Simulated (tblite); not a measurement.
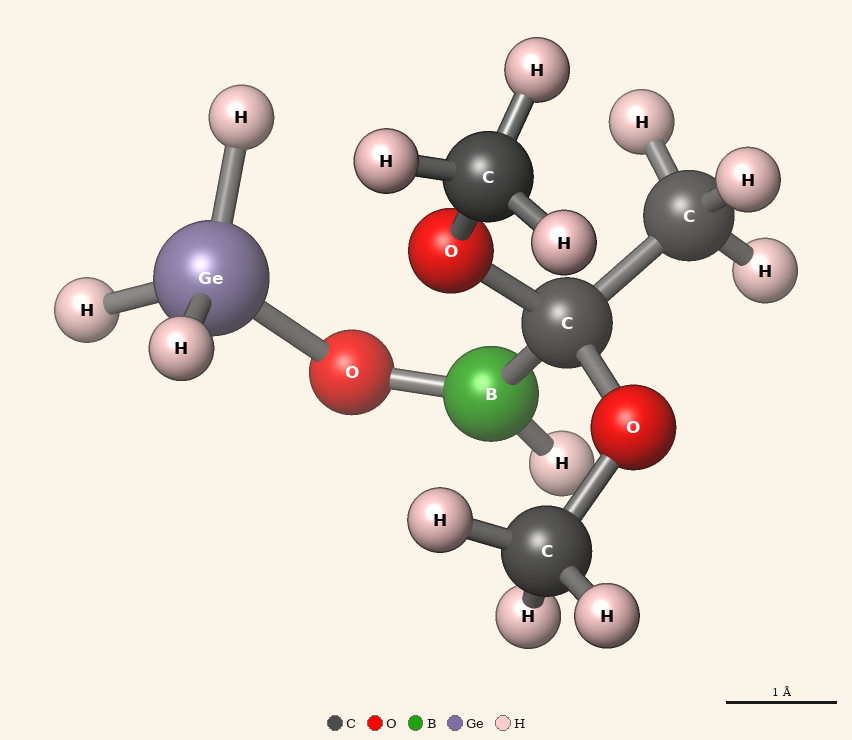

Depth is shown by fading: the farther an atom, the more it takes the colour of the background. The computed structure is the end point of a GFN2-xTB optimisation. A GFN2-xTB frequency run at this geometry shows a minimum. Masses are those of the most abundant isotopes; constants are for the rigid equilibrium geometry.

Question: What kind of rotor is it, and what are its rotational constants in cm⁻¹?

Answer: An asymmetric top (C1): A = 0.0589, B = 0.0243, C = 0.0228 cm⁻¹. Ray's parameter κ is −0.91, close to the prolate limit.

The GFN2-xTB harmonic vibrations run behind this (22 atoms in its input) needed 0.87 s on one thread of Arm Neoverse V2, with a peak memory of 0.18 GiB. The host was shared, so the time is rough.
